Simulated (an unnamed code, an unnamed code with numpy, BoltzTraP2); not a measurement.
# KRbF2 (invented, alpha-NaFeO2 type): Seebeck coefficient, 300 K against p-type doping, fitted and tested on a withheld row

System: KRbF2 (invented, alpha-NaFeO2 type), 1 K, 1 Rb and 2 F in the cell, space group R-3m. Cell as run: a = 6.847, b = 6.847, c = 6.847 Å, angles 33.5, 33.5, 33.5°, 4 atoms. From the study “Carriers in KRbF2 (invented, alpha-NaFeO2 type)”.

Method: DFT PBE, scalar-relativistic, plane waves, PAW (unnamed code). Settings shared by all rows: cutoff 420 eV. Semilocal functionals usually give gaps that are too small, and light masses that are too light along with them. Spin–orbit coupling is left out, which can shift and split bands of the heavier elements. The structure was built on a prototype and is not known to exist; its stability against other structures was not tested.

Boltzmann transport in rigid bands with a constant relaxation time, without phonon drag. Mean of the diagonal.

The table, with one value held back:

| p-type doping (cm⁻³) | Seebeck coefficient, 300 K (μV/K) |
| --- | --- |
| 1.000e17 | 1132.4 |
| 1.000e18 | ? |
| 3.000e18 | 839.3 |
| 1.000e19 | 735.5 |
| 3.000e19 | 640.9 |
| 1.000e20 | 537.1 |
| 3.000e20 | 442.5 |
| 1.000e21 | 338.9 |

What Seebeck coefficient, 300 K should the row at p-type doping = 1.000e18 cm⁻³ hold? Fit a suitable law to the other rows.

**Law.** For a non-degenerate semiconductor the Seebeck coefficient moves by (k/e) ln 10 = 198 μV/K for each decade of carriers, a straight line in log10 n. Only rows with |S| over 200 μV/K (a picked bound, near the onset of degeneracy) and past any maximum of |S| are used. In symbols, S = c0 + c1 log10 n, with Seebeck coefficient, 300 K in μV/K.

**Fit.** Least squares on 7 rows: the means are 19.3473 for log10 n and 666.657 for the value; the sums about the means are Sxx = 10.8383 and Sxy = -2150.22. So c1 = Sxy/Sxx = -198.39 and c0 = 666.657 − c1 × 19.3473 = 4504.96.

| p-type doping (cm⁻³) | log10 n | computed | fit | computed − fit |
| --- | --- | --- | --- | --- |
| 1.000e17 | 17 | 1132.4 | 1132.33 | 0.07 |
| 3.000e18 | 18.477 | 839.3 | 839.31 | -0.01 |
| 1.000e19 | 19 | 735.5 | 735.55 | -0.05 |
| 3.000e19 | 19.477 | 640.9 | 640.92 | -0.02 |
| 1.000e20 | 20 | 537.1 | 537.16 | -0.06 |
| 3.000e20 | 20.477 | 442.5 | 442.53 | -0.03 |
| 1.000e21 | 21 | 338.9 | 338.77 | 0.13 |

The slope is -198 μV/K a decade, 100 % of the non-degenerate 198.

**Prediction.** At p-type doping = 1.000e18 cm⁻³, log10 n = 18, so the law predicts 933.94 μV/K. The computed value is 933.9 μV/K, within one unit of its last digit of the prediction. The row lies between fitted rows, so this is an interpolation. The miss is of the size of the rounding of the printed values.

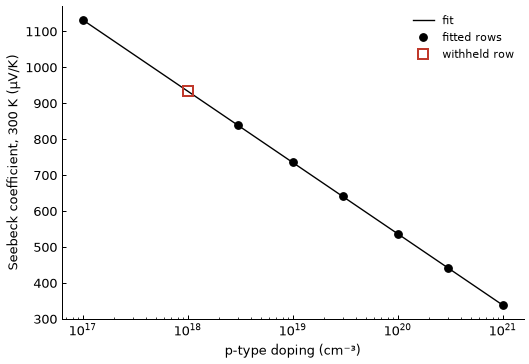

The rows, the fitted law and the withheld row.

Wall times in the study that this comes from, which may hold more runs than are used here (unnamed code, PBE, KRbF2, 4 atoms, cutoff 420 eV), all on 2 threads of Intel Xeon Platinum 8259CL at 2.50GHz (Skylake/Cascade Lake), shared host:

| run | k-mesh | dense mesh | runs | wall time |
| --- | --- | --- | --- | --- |
| SCF | 6×6×6 | – | 1 | 1.6 s |
| cell relaxation | 9×9×9 | – | 2 | 11 to 26 s each |
| SCF, dense-mesh levels and bands, from a saved state | 9×9×9 | 18×18×18 | 1 | 20 s |
| SCF and states at listed k-points, from a saved state | 9×9×9 | – | 3 | 4 to 7.7 s each |

[Hosts, paths, dates, database ids (printed as entryN), source tags and the programs' standing remarks are cut or masked in the printed files.]
